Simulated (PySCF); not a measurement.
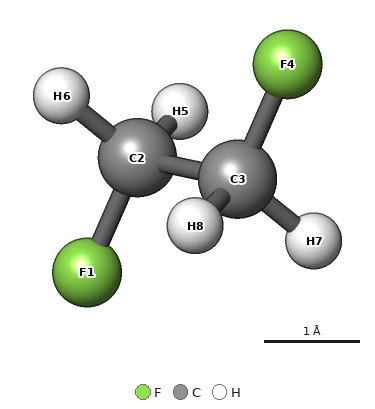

Fig. 1: The input geometry (ball-and-stick view, seen at a tilt; atoms are numbered from 1 in the order of the input). Bond lengths as drawn: C–C 1.51 Å, C–F 1.37 Å and C–H 1.10 Å.

# Single-point calculation, with input and output: C$_{2}$H$_{4}$F$_{2}$

- system: C$_{2}$H$_{4}$F$_{2}$, SMILES FCCF
- method: PBE0/def2-SVPD single-point energy, gas phase (PySCF 2.14.0)

The geometry comes from this level: PBE0-D3(BJ)/def2-SVP.

### Input
```
{"job": {"xc": "PBE0", "basis": "def2-SVPD", "kind": "sp"}, "charge": 0, "multiplicity": 1}
F     -1.229920    -0.836236     0.943291
C     -0.750905     0.069676     0.036508
C      0.753137    -0.067527    -0.042886
F      1.232499     0.840525    -0.947333
H     -1.204166    -0.121527    -0.950894
H     -1.024500     1.090101     0.354390
H      1.026988    -1.087111    -0.362904
H      1.205923     0.121511     0.945262
```

The first line tells a small driver script what to run in PySCF; the rest is the geometry in Å.

Hardware: 1 CPU thread, shared host.

Launched with:
```bash
OMP_NUM_THREADS=1 python <driver script> task.json out
```

### The program's output
```
coarse grid: 6824 points
cycle   1  E = -277.7338792494  dE =  2.771e-01  |g| = 5.022e-01  |ddm| = 2.997e+00
cycle   2  E = -277.6930985778  dE =  4.078e-02  |g| = 7.214e-01  |ddm| = 8.701e-01
cycle   3  E = -277.7755501457  dE = -8.245e-02  |g| = 3.836e-02  |ddm| = 4.819e-01
cycle   4  E = -277.7757990605  dE = -2.489e-04  |g| = 6.065e-03  |ddm| = 3.359e-02
cycle   5  E = -277.7758059895  dE = -6.929e-06  |g| = 3.189e-03  |ddm| = 9.228e-03
cycle   6  E = -277.7758083613  dE = -2.372e-06  |g| = 1.682e-04  |ddm| = 3.077e-03
final grid: 67112 points
cycle   7  E = -277.8135533469  dE = -1.840e-05  |g| = 7.087e-03  |ddm| = 4.434e-02
cycle   8  E = -277.8135456938  dE =  7.653e-06  |g| = 9.825e-03  |ddm| = 1.337e-02
cycle   9  E = -277.8135637328  dE = -1.804e-05  |g| = 7.934e-04  |ddm| = 7.107e-03
cycle  10  E = -277.8135638556  dE = -1.228e-07  |g| = 1.225e-04  |ddm| = 7.463e-04
cycle  11  E = -277.8135638583  dE = -2.688e-09  |g| = 1.171e-05  |ddm| = 1.022e-04
cycle  12  E = -277.8135638583  dE = -2.990e-11  |g| = 1.121e-06  |ddm| = 2.080e-05
```

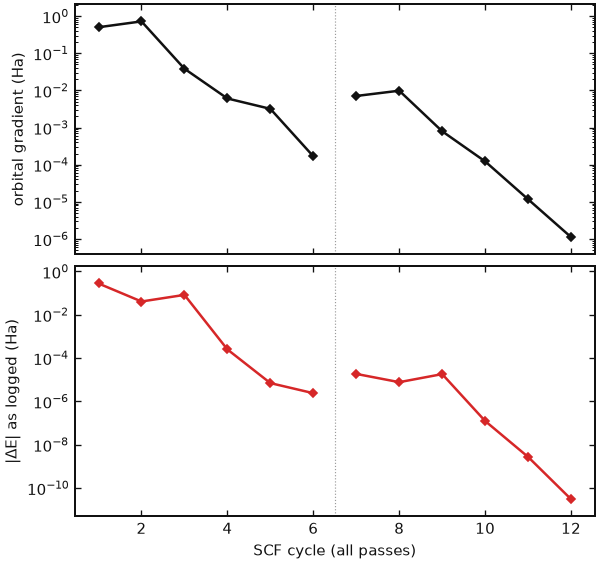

Fig. 2: Convergence of the self-consistent field: orbital gradient and size of the energy change against the SCF cycle. The dotted line marks the change from a coarse to the final integration grid. The first 6 cycles use a coarse grid, the final grid takes over at cycle 7, and the field converges after 12 cycles in all.

```
converged SCF energy = -277.8135638583
```

### Key numbers

- outcome: converged
- total energy: −277.813564 hartree
- HOMO: −9.71 eV
- LUMO: 0.85 eV
- dipole moment: 0.00 D
- wall time: 2.1 s
- peak memory: 0.5 GiB

Hardware: one thread of Arm Neoverse V1. The machine was shared with other jobs.
